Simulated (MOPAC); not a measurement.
**C2H8MoO5 (charge +1): geometry relaxation (part 1 of 4)**

- system: C2H8MoO5, charge +1, multiplicity 2
- method: PM6-D3H4, unrestricted, dispersion D3H4 (MOPAC 23.2.5)

The geometry was optimised with PM6-D3H4.

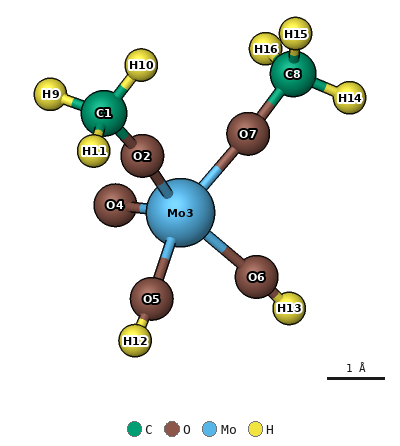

**Figure 1.** The starting structure (ball-and-stick view, seen at a tilt; atoms are numbered from 1 in the order of the input). Sticks mark near contacts. Bond lengths as drawn: C–H 1.12 Å, C–O 1.39 Å, H–O 0.90 Å and Mo–O 1.69 to 1.91 Å.

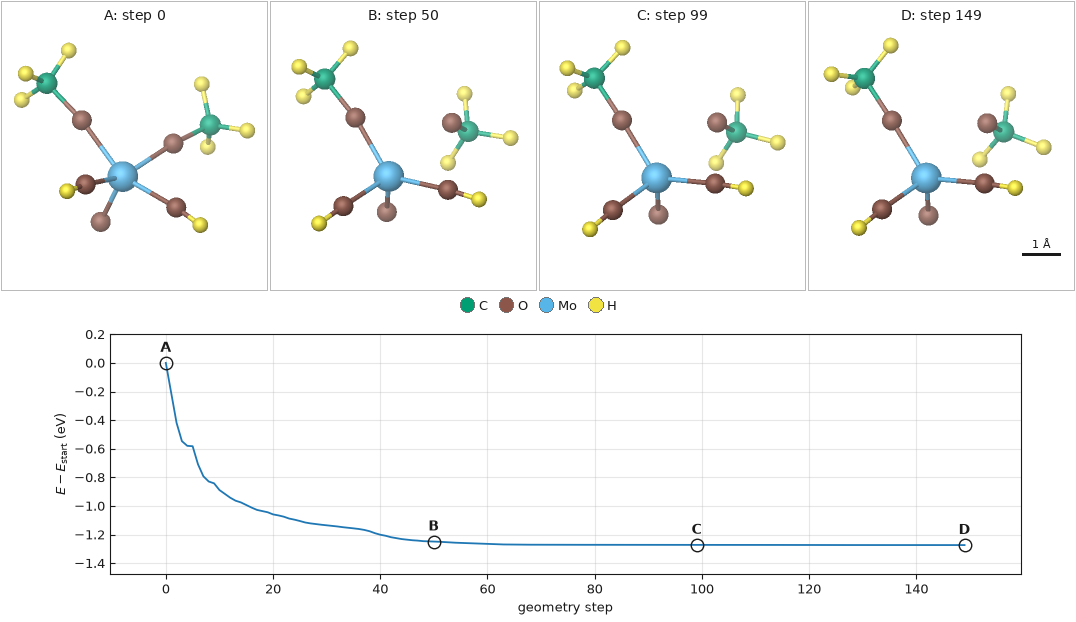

**Figure 2.** Frames of the relaxation (ball-and-stick view, seen at a tilt) above the curves, on which the letters mark them (steps are counted from 0).

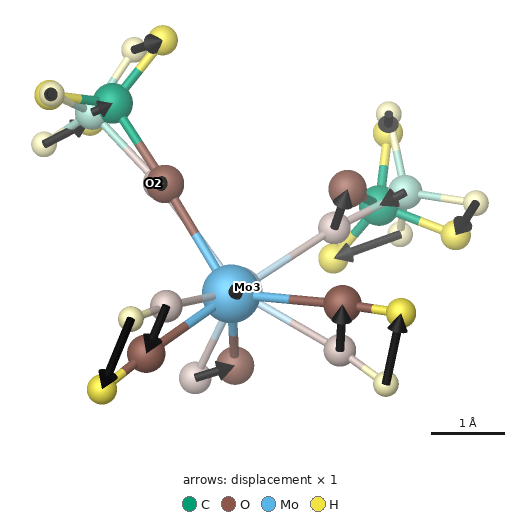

**Figure 3.** Start (faint) and end (solid) with the displacements as black arrows, at true length (ball-and-stick view, seen at a tilt). The two geometries are laid on each other by the best rigid fit. After 149 geometry steps the energy has fallen by 1.273 eV. The largest force component goes from 3.6 to 0.00076 eV/Å. H12 moves most after the best rigid fit: 1.15 Å. By element the largest moves are H 1.15 Å, O 0.76 Å, C 0.42 Å, Mo 0.27 Å. Distances before and after: Mo3–O7 1.874 → 2.354 Å, Mo3–O5 1.906 → 1.829 Å, Mo3–O6 1.906 → 1.845 Å, O2–Mo3 1.874 → 1.815 Å. Among the angles that change: O2–Mo3–O6 149.4° → 126.7°, O5–Mo3–O6 84.6° → 99.7°, O2–Mo3–O5 86.1° → 100.4°. (Atoms are counted from 1 in the order of the input.)

These pictures come from the run below.

Input (job.mop):
```
GNORM=0.05 CYCLES=300 CHARGE=1 DOUBLET DISP PM6-D3H4 AUX(PRECISION=6) T=10M THREADS=1
C2H8MoO5

C     -0.271059 +1    -2.240433 +1    -1.365480 +1
O     -0.246541 +1    -0.916368 +1    -0.934166 +1
Mo    -0.492693 +1     0.853952 +1    -0.371022 +1
O     -2.152398 +1     0.998195 +1    -0.073627 +1
O     -0.264935 +1     1.330374 +1    -2.202185 +1
O      0.234644 +1     2.580066 +1    -0.019457 +1
O      0.258035 +1     0.345006 +1     1.268840 +1
C      0.630389 +1     0.012735 +1     2.569115 +1
H     -1.332398 +1    -2.582876 +1    -1.307732 +1
H      0.390726 +1    -2.815474 +1    -0.675830 +1
H      0.111560 +1    -2.245718 +1    -2.413555 +1
H     -0.241019 +1     1.588651 +1    -3.062225 +1
H      0.492957 +1     3.424644 +1     0.144559 +1
H      1.318969 +1     0.816171 +1     2.923054 +1
H      1.138010 +1    -0.979016 +1     2.514649 +1
H     -0.306118 +1    -0.030394 +1     3.175851 +1
```

Launched with:
```bash
mopac job.mop
```

What the program printed:
```
MOPAC v23.2.5
PM6-D3H4 CALCULATION RESULTS

 *  PM6-D3H4   - CORRECT DISPERSION AND HYDROGEN BOND TERMS USING THE D3H4 METHOD
 *  DOUBLET    - SPIN STATE DEFINED AS A DOUBLET
 *
 *
 *
 *                 CHARGE ON SYSTEM = +1
 *
 *
 *
 *  THREADS=1  - MULTI-THREADING NOT USED
 *  CYCLES=    - DO A MAXIMUM OF 300 STEPS
 *  GNORM      - EXIT WHEN GRADIENT NORM DROPS BELOW 0.050
 *  AUX        - OUTPUT AUXILIARY INFORMATION
 *  DISP       - PRINT DISPERSION AND HYDROGEN BOND ENERGIES
GNORM=0.05 CYCLES=300 CHARGE=1 DOUBLET DISP PM6-D3H4 AUX(PRECISION=6) T=10M THREADS=1
 C2H8MoO5

   ATOM   CHEMICAL          X               Y               Z
  NUMBER   SYMBOL      (ANGSTROMS)     (ANGSTROMS)     (ANGSTROMS)

     1       C         -0.27105900  *  -2.24043300  *  -1.36548000  *
     2       O         -0.24654100  *  -0.91636800  *  -0.93416600  *
     3      Mo         -0.49269300  *   0.85395200  *  -0.37102200  *
     4       O         -2.15239800  *   0.99819500  *  -0.07362700  *
     5       O         -0.26493500  *   1.33037400  *  -2.20218500  *
     6       O          0.23464400  *   2.58006600  *  -0.01945700  *
     7       O          0.25803500  *   0.34500600  *   1.26884000  *
     8       C          0.63038900  *   0.01273500  *   2.56911500  *
     9       H         -1.33239800  *  -2.58287600  *  -1.30773200  *
    10       H          0.39072600  *  -2.81547400  *  -0.67583000  *
    11       H          0.11156000  *  -2.24571800  *  -2.41355500  *
    12       H         -0.24101900  *   1.58865100  *  -3.06222500  *
    13       H          0.49295700  *   3.42464400  *   0.14455900  *
    14       H          1.31896900  *   0.81617100  *   2.92305400  *
    15       H          1.13801000  *  -0.97901600  *   2.51464900  *
    16       H         -0.30611800  *  -0.03039400  *   3.17585100  *

          CARTESIAN COORDINATES

    NO.       ATOM           X           Y           Z

     1         C         -0.2711     -2.2404     -1.3655
     2         O         -0.2465     -0.9164     -0.9342
     3        Mo         -0.4927      0.8540     -0.3710
     4         O         -2.1524      0.9982     -0.0736
     5         O         -0.2649      1.3304     -2.2022
     6         O          0.2346      2.5801     -0.0195
     7         O          0.2580      0.3450      1.2688
     8         C          0.6304      0.0127      2.5691
     9         H         -1.3324     -2.5829     -1.3077
    10         H          0.3907     -2.8155     -0.6758
    11         H          0.1116     -2.2457     -2.4136
    12         H         -0.2410      1.5887     -3.0622
    13         H          0.4930      3.4246      0.1446
    14         H          1.3190      0.8162      2.9231
    15         H          1.1380     -0.9790      2.5146
    16         H         -0.3061     -0.0304      3.1759

           Empirical Formula: C2 H8 O5 Mo  =    16 atoms

      MOLECULAR POINT GROUP   :   Cs

 DOUBLET STATE CALCULATION

          UHF CALCULATION, NO. OF ALPHA ELECTRONS =   26
                           NO. OF BETA  ELECTRONS =   25

          Geometry optimization using EF

          DIAGONAL MATRIX USED AS START HESSIAN

 CYCLE:     1 TIME:   0.039 TIME LEFT: 10.00M  GRAD.:   125.818 HEAT: -39.86676
 CYCLE:     2 TIME:   0.023 TIME LEFT: 10.00M  GRAD.:   127.384 HEAT: -44.69832
 CYCLE:     3 TIME:   0.016 TIME LEFT: 10.00M  GRAD.:   104.319 HEAT: -49.52358
 CYCLE:     4 TIME:   0.008 TIME LEFT: 10.00M  GRAD.:    88.152 HEAT: -52.48070
 CYCLE:     5 TIME:   0.016 TIME LEFT: 10.00M  GRAD.:   108.173 HEAT: -53.23526
 CYCLE:     6 TIME:   0.016 TIME LEFT: 10.00M  GRAD.:   108.217 HEAT: -53.29726
 CYCLE:     7 TIME:   0.008 TIME LEFT: 10.00M  GRAD.:    78.214 HEAT: -56.20885
 CYCLE:     8 TIME:   0.008 TIME LEFT: 10.00M  GRAD.:    47.631 HEAT: -58.13882
 CYCLE:     9 TIME:   0.016 TIME LEFT: 10.00M  GRAD.:    28.882 HEAT: -58.98570
 CYCLE:    10 TIME:   0.016 TIME LEFT: 10.00M  GRAD.:    43.883 HEAT: -59.27852
[... 130 lines of further cycles ...]
 CYCLE:   141 TIME:   0.008 TIME LEFT:  9.97M  GRAD.:     1.172 HEAT: -69.22757
 CYCLE:   142 TIME:   0.016 TIME LEFT:  9.97M  GRAD.:     0.087 HEAT: -69.22801
 CYCLE:   143 TIME:   0.008 TIME LEFT:  9.97M  GRAD.:     0.092 HEAT: -69.22820
 CYCLE:   144 TIME:   0.008 TIME LEFT:  9.97M  GRAD.:     0.177 HEAT: -69.22833
 CYCLE:   145 TIME:   0.016 TIME LEFT:  9.97M  GRAD.:     0.314 HEAT: -69.22841
 CYCLE:   146 TIME:   0.008 TIME LEFT:  9.97M  GRAD.:     0.141 HEAT: -69.22852
 CYCLE:   147 TIME:   0.008 TIME LEFT:  9.97M  GRAD.:     0.202 HEAT: -69.22852
 CYCLE:   148 TIME:   0.016 TIME LEFT:  9.97M  GRAD.:     0.327 HEAT: -69.22831
 CYCLE:   149 TIME:   0.008 TIME LEFT:  9.97M  GRAD.:     0.109 HEAT: -69.22857
 CYCLE:   150 TIME:   0.016 TIME LEFT:  9.97M  GRAD.:     0.046 HEAT: -69.22855

     GRADIENT =  0.04608 IS LESS THAN CUTOFF =  0.05000

 -------------------------------------------------------------------------------
 GNORM=0.05 CYCLES=300 CHARGE=1 DOUBLET DISP PM6-D3H4 AUX(PRECISION=6) T=10M THREADS=1
 C2H8MoO5

     GEOMETRY OPTIMISED USING EIGENVECTOR FOLLOWING (EF).
     SCF FIELD WAS ACHIEVED

                              PM6-D3H4 CALCULATION

          FINAL HEAT OF FORMATION =        -69.22855 KCAL/MOL =    -289.65225 KJ/MOL

          TOTAL ENERGY            =     -46122.41586 KCAL/MOL = ELECTRONIC ENERGY + CORE-CORE REPULSION
          ENERGY OF ATOMS         =      46047.01784 KCAL/MOL
                              SUM =        -75.39801 KCAL/MOL
          DISPERSION ENERGY       =         -1.73895 KCAL/MOL
          H - H CORRECTION ENERGY =          7.90842 KCAL/MOL
                              SUM =        -69.22855 KCAL/MOL = FINAL HEAT OF FORMATION

          TOTAL ENERGY            =      -2000.05725 EV
          ELECTRONIC ENERGY       =      -7765.58806 EV
          CORE-CORE REPULSION     =       5765.53082 EV
          COSMO AREA              =        166.29 SQUARE ANGSTROMS
          COSMO VOLUME            =        163.15 CUBIC ANGSTROMS

          GRADIENT NORM           =          0.04608          =       0.01152 PER ATOM
          IONIZATION POTENTIAL    =         14.563174 EV
          ALPHA SOMO LUMO (EV)    =        -15.279 -4.344
          BETA  SOMO LUMO (EV)    =        -14.563 -6.396
          NO. OF ALPHA ELECTRONS  =         26
          NO. OF BETA  ELECTRONS  =         25
          MOLECULAR WEIGHT        =        208.0222         POINT GROUP:  C1

          MOLECULAR DIMENSIONS (Angstroms)

            Atom       Atom       Distance
            H    15    H    12     6.85666
            H    13    H     9     5.98820
            H    10    O     4     3.85949

          SCF CALCULATIONS        =        160

          WALL-CLOCK TIME         =      1.711 SECONDS
          COMPUTATION TIME        =      1.551 SECONDS

   ATOM   CHEMICAL          X               Y               Z
  NUMBER   SYMBOL      (ANGSTROMS)     (ANGSTROMS)     (ANGSTROMS)

     1       C          0.01061568  *  -2.20380748  *  -1.12944445  *
     2       O         -0.11200639  *  -0.80312108  *  -0.95363508  *
     3      Mo         -0.47758871  *   0.93594542  *  -0.58558952  *
     4       O         -1.90317972  *   1.06131055  *   0.29483357  *
     5       O         -0.91797786  *   1.54244435  *  -2.25367841  *
     6       O          0.73348048  *   2.23739603  *  -0.09259156  *
     7       O          0.70666080  *   0.17080706  *   1.29897973  *
     8       C          0.01807021  *  -0.05732883  *   2.45014326  *
     9       H         -0.90658923  *  -2.66563915  *  -0.69012943  *
    10       H          0.94470112  *  -2.50626404  *  -0.59800935  *
    11       H          0.08078563  *  -2.36887169  *  -2.23336539  *
    12       H         -1.23254397  *   1.86930710  *  -3.07681993  *
    13       H          1.29171346  *   2.91983876  *   0.21707823  *
    14       H          0.33490980  *   0.81902508  *   3.12237248  *
    15       H          0.44673696  *  -0.99061803  *   2.92439983  *
    16       H         -1.09496737  *  -0.07360435  *   2.30854832  *

                             CARTESIAN COORDINATES

   1    C        0.010615685    -2.203807477    -1.129444449
   2    O       -0.112006386    -0.803121078    -0.953635077
   3   Mo       -0.477588709     0.935945421    -0.585589515
   4    O       -1.903179723     1.061310548     0.294833568
   5    O       -0.917977862     1.542444355    -2.253678412
   6    O        0.733480480     2.237396026    -0.092591562
   7    O        0.706660795     0.170807060     1.298979728
   8    C        0.018070208    -0.057328832     2.450143260
   9    H       -0.906589230    -2.665639154    -0.690129427
  10    H        0.944701122    -2.506264035    -0.598009351
  11    H        0.080785629    -2.368871685    -2.233365387
  12    H       -1.232543969     1.869307098    -3.076819928
  13    H        1.291713463     2.919838764     0.217078235
  14    H        0.334909800     0.819025078     3.122372476
  15    H        0.446736962    -0.990618029     2.924399833
  16    H       -1.094967370    -0.073604349     2.308548323

           Empirical Formula: C2 H8 O5 Mo  =    16 atoms

      MOLECULAR POINT GROUP   :   C1

          ALPHA EIGENVALUES
 -37.04683 -34.96370 -34.47308 -34.30966 -32.31341 -29.03127 -28.68637 -24.48486
 -23.16876 -22.83493 -22.20077 -21.50725 -21.13920 -20.93483 -20.17534 -19.99512
 -19.16155 -18.60988 -17.63159 -17.00915 -16.81763 -16.18856 -16.02337 -15.89153
 -15.45939 -15.27924  -4.34402  -3.62644  -3.30816  -2.96394  -2.62841  -2.38622
  -1.58170  -0.32156   0.17869   0.50158   0.59804   0.86384   1.28733   1.46898
   1.48588   1.58377   1.75378   2.07987   2.13949

           BETA EIGENVALUES
 -34.96593 -34.73941 -34.33812 -33.80257 -32.23583 -28.72955 -27.71498 -24.45341
 -23.14241 -22.41289 -21.99274 -21.37585 -20.55496 -20.09533 -19.33872 -19.21806
 -19.03553 -18.58122 -17.63391 -16.89852 -16.16319 -16.02657 -15.69408 -15.27643
 -14.56317  -6.39573  -4.25309  -3.55433  -3.23193  -2.96651  -2.55022  -2.33759
  -0.87319  -0.30667   0.41252   0.57722   0.67603   0.94481   1.32581   1.47089
   1.48649   1.58844   1.75537   2.09223   2.14501

              NET ATOMIC CHARGES AND DIPOLE CONTRIBUTIONS

  ATOM NO.   TYPE          CHARGE      No. of ELECS.   s-Pop       p-Pop       d-Pop
    1          C          -0.131381        4.1314     1.11464     3.01674
    2          O          -0.407118        6.4071     1.63835     4.76877
    3         Mo           1.353149        4.6469     0.24375     0.72803     3.67507
    4          O          -0.369786        6.3698     1.71673     4.65306
    5          O          -0.465760        6.4658     1.59639     4.86937
    6          O          -0.511782        6.5118     1.59750     4.91428
    7          O          -0.119982        6.1200     1.83508     4.28490
    8          C          -0.265261        4.2653     1.12159     3.14367
    9          H           0.165046        0.8350     0.83495
   10          H           0.164716        0.8353     0.83528
   11          H           0.171627        0.8284     0.82837
   12          H           0.376958        0.6230     0.62304
   13          H           0.373942        0.6261     0.62606
   14          H           0.249273        0.7507     0.75073
   15          H           0.222161        0.7778     0.77784
   16          H           0.194197        0.8058     0.80580
 DIPOLE           X         Y         Z       TOTAL
 POINT-CHG.     1.954    -2.313     2.132     3.703
 HYBRID         0.420     0.867    -0.700     1.191
 SUM            2.374    -1.446     1.432     3.127

          ATOMIC ORBITAL ELECTRON POPULATIONS

     Atom    s        px        py        pz      x^2-y^2     xz        z^2       yz        xy
    1  C   1.11464   1.15338   0.70455   1.15881
    2  O   1.63835   1.72534   1.35193   1.69150
    3 Mo   0.24375   0.21710   0.25357   0.25736   0.71015   0.72457   0.74107   0.74290   0.75637
    4  O   1.71673   1.66319   1.46893   1.52094
    5  O   1.59639   1.72457   1.66984   1.47496
    6  O   1.59750   1.63192   1.55748   1.72488
    7  O   1.83508   1.69888   1.22617   1.35985
    8  C   1.12159   1.10644   1.12568   0.91155
    9  H   0.83495
   10  H   0.83528
   11  H   0.82837
   12  H   0.62304
   13  H   0.62606
   14  H   0.75073
   15  H   0.77784
   16  H   0.80580

                    (SZ)    =    0.500000
                    (S**2)  =    0.767095

          ATOMIC ORBITAL SPIN POPULATIONS

    Atom   Total    s     px     py     pz   x^2-y^2  xz     z^2    yz     xy
         Atomic
    1  C -0.0001 -0.000 -0.000 -0.000  0.000
    2  O  0.0051  0.001 -0.000  0.001  0.004
    3 Mo -0.0471 -0.010 -0.003 -0.001 -0.010 -0.001 -0.008 -0.007 -0.006 -0.002
    4  O  0.0001 -0.000  0.001  0.000 -0.001
    5  O -0.0061 -0.002 -0.002 -0.000 -0.001
    6  O  0.0015  0.001 -0.001  0.001  0.001
    7  O  0.9279  0.029  0.053  0.720  0.126
    8  C -0.0429 -0.013 -0.016  0.044 -0.058
    9  H -0.0000 -0.000
   10  H -0.0001 -0.000
   11  H  0.0003  0.000
   12  H -0.0010 -0.001
   13  H  0.0002  0.000
   14  H  0.1087  0.109
   15  H  0.0516  0.052
   16  H  0.0021  0.002

 *                    *
 * JOB ENDED NORMALLY *
 *                    *

 TOTAL JOB TIME:             1.72 SECONDS

 == MOPAC DONE ==
```

Trajectory as extended XYZ (Å, eV, eV/Å), 50 of the 150 frames kept, from step=0 to step=149:
```
16
Properties=species:S:1:pos:R:3:forces:R:3 step=0 energy=-1.72879
C    -0.2711   -2.2404   -1.3655   -0.4754   0.5089   0.3325
O    -0.2465   -0.9164   -0.9342    0.4266  -1.6740  -0.3818
Mo   -0.4927    0.8540   -0.3710   -1.1113   3.6071  -1.8028
O    -2.1524    0.9982   -0.0736    0.5361  -0.2026  -0.0073
O    -0.2649    1.3304   -2.2022   -0.0515  -0.7414   1.0937
O     0.2346    2.5801   -0.0195   -0.2696  -1.2866   0.1403
O     0.2580    0.3450    1.2688    0.8382  -0.6337   1.4115
C     0.6304    0.0127    2.5691   -0.6559   0.0542  -0.4147
H    -1.3324   -2.5829   -1.3077   -0.2102  -0.1313   0.0533
H     0.3907   -2.8155   -0.6758    0.2727  -0.1404   0.1107
H     0.1116   -2.2457   -2.4136    0.2900   0.0636  -0.2547
H    -0.2410    1.5887   -3.0622   -0.0358   0.2300  -0.3623
H     0.4930    3.4246    0.1446    0.0435   0.4284  -0.0165
H     1.3190    0.8162    2.9231    0.3385   0.1990  -0.0338
H     1.1380   -0.9790    2.5146    0.2481  -0.2096  -0.0236
H    -0.3061   -0.0304    3.1759   -0.1839  -0.0714   0.1554
16
Properties=species:S:1:pos:R:3:forces:R:3 step=3 energy=-2.27578
C    -0.2750   -2.2582   -1.3519    0.2954   0.9979   0.2797
O    -0.2268   -0.8775   -0.8855   -0.1349  -1.0889  -0.3041
Mo   -0.5343    0.8943   -0.4790    0.6325  -0.1315  -0.1903
O    -2.1330    0.9880   -0.0403   -0.8624   0.1784  -0.1665
O    -0.2717    1.3249   -2.2299   -0.2768   0.1042   0.2766
O     0.2417    2.5340    0.0429   -0.0976  -0.2374  -0.0792
O     0.3288    0.3049    1.3259    0.9018  -0.3652   1.7141
C     0.6051    0.0028    2.6419    0.3320   0.1035  -2.0018
H    -1.3401   -2.5929   -1.2989    0.0983   0.1975   0.0701
H     0.4017   -2.8292   -0.6742   -0.0912   0.0736  -0.0044
H     0.1186   -2.2430   -2.4105   -0.1437   0.1621   0.3329
H    -0.2461    1.5917   -3.0727    0.0076   0.2795  -1.1065
H     0.4954    3.4353    0.1563   -0.0304  -0.3662   0.1656
H     1.3532    0.8215    2.9269    0.0130  -0.2525   0.1777
H     1.1694   -1.0082    2.5170   -0.0868   0.4030   0.2948
H    -0.3116   -0.0467    3.2190   -0.5566  -0.0580   0.5414
```
